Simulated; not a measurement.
Run report: CO2 (charge +1), single-point calculation

CO2, charge +1, multiplicity 2, computed with PBE/def2-TZVPP, UKS.

The geometry was optimised with PBE0/def2-SVP.

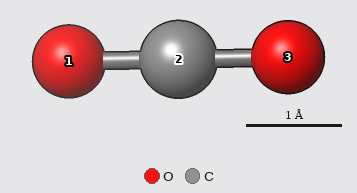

Fig. 1: The input geometry (ball-and-stick view, seen at a tilt; atoms are numbered from 1 in the order of the input).

**Input file**
```yaml
crystal:
  periodic: [false, false, false]
  atoms:
    - symbol: O
      position_ang: [0.375955, -1.104600, 0.089262]
    - symbol: C
      position_ang: [0.000100, 0.000041, 0.000059]
    - symbol: O
      position_ang: [-0.376065, 1.104559, -0.089312]
basis:
  gaussian:
    orbitals: def2-TZVPP
hamiltonian:
  xc: {name: PBE}
total_charge: 1
magnetization:
  spin_polarized: true
  initial_magnetization: 1
```

Run on 1 thread of Arm Neoverse V1, 24 GiB of memory available, shared host.

Run as:
```bash
dft run in.yaml --threads 1 --pin off --max-ram 3480MiB --events-out events.jsonl --progress --plain --runs-dir runs
```

**Output**
```
Functional definition: PBE
  name "PBE"
  parameter kappa = 0.804
  parameter beta = 0.06672455060314922
  exchange = pbe_x(kappa = kappa, mu = beta*pi^2/3)
  correlation = pbe_c(beta = beta)
482 factors; their error is unknown
mean field evaluation 1: about -5108.5829 eV, gradient 4.8e1 eV
mean field evaluation 2: about -5096.7637 eV, gradient 7.5e1 eV
mean field evaluation 4: about -5115.1535 eV, gradient 1.2e0 eV
mean field evaluation 8: about -5115.1572 eV, gradient 1.1e-2 eV
mean field evaluation 16: about -5115.1572 eV, gradient 1.1e-5 eV
mean field evaluation 32: about -5115.1051 eV, gradient 3.9e0 eV
mean field -5115.15721498 eV, -187.9785604723 hartree, gradient 7.9e-6 eV, S^2 0.761585; 2 other end points of the search recorded, 0 dependent functions left out
reference -5115.15723164 eV, -187.9785610847 hartree; 11, 10 occupied and 82, 83 virtual orbitals, 482 factors
Total energy: -5115.15723164 eV, -187.9785610847 hartree
```

**Summary**

```csv
quantity,value
outcome,converged
total energy,−187.978561 hartree
basis functions,93
⟨S²⟩,0.762
SCF solution under orbital rotations,stable
wall time,12 s
peak memory,0.13 GiB
```
